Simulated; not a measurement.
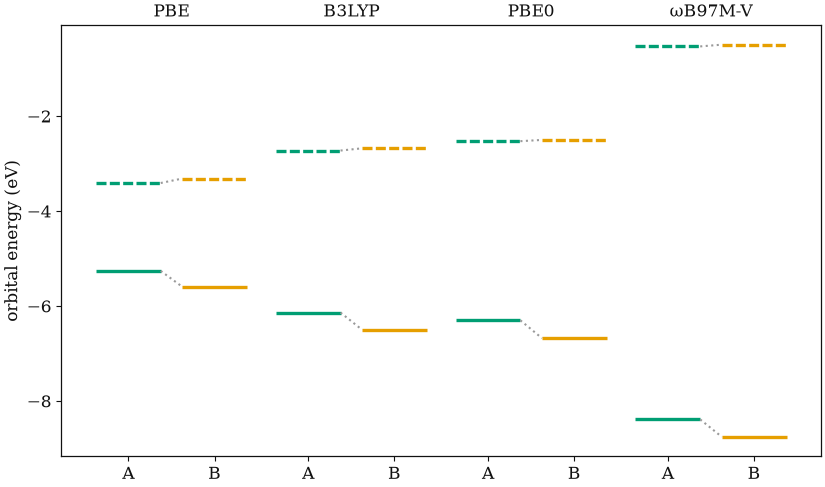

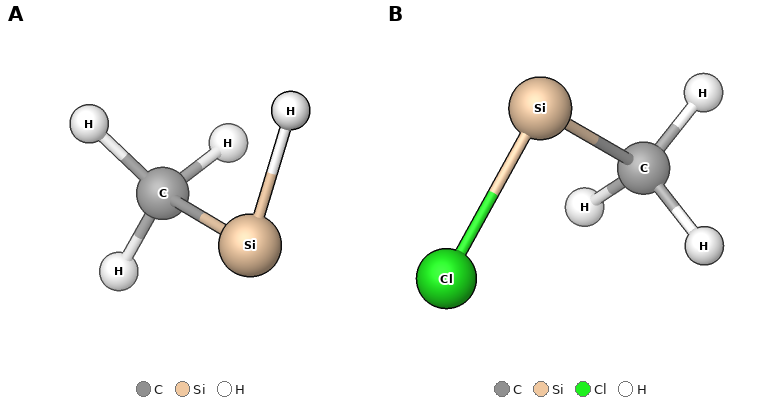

One change: A, CH₄Si (SMILES C[SiH]), becomes B, CH₃ClSi (SMILES C[Si]Cl). H on Si is replaced by Cl. HOMO (solid) and LUMO (dashed) computed in def2-TZVPP at PBE0-D4/def2-TZVP geometries, both minima by their frequencies, gas phase.

Q: What does the change do to HOMO and LUMO?

A: PBE: the HOMO falls by 0.33 eV, the LUMO rises by 0.09 eV, and the separation goes from 1.85 to 2.28 eV. B3LYP: the HOMO falls by 0.36 eV, the LUMO rises by 0.05 eV, and the separation goes from 3.41 to 3.82 eV. PBE0: the HOMO falls by 0.38 eV, the LUMO rises by 0.03 eV, and the separation goes from 3.77 to 4.18 eV. ωB97M-V: the HOMO falls by 0.37 eV, the LUMO rises by 0.04 eV, and the separation goes from 7.86 to 8.26 eV.

Q: Do the functionals agree on the effect?

A: They agree on the direction for both levels; the HOMO shift lies between −0.38 and −0.33 eV and the LUMO shift between 0.03 and 0.09 eV, while the separations themselves differ by up to 6.0 eV between functionals.
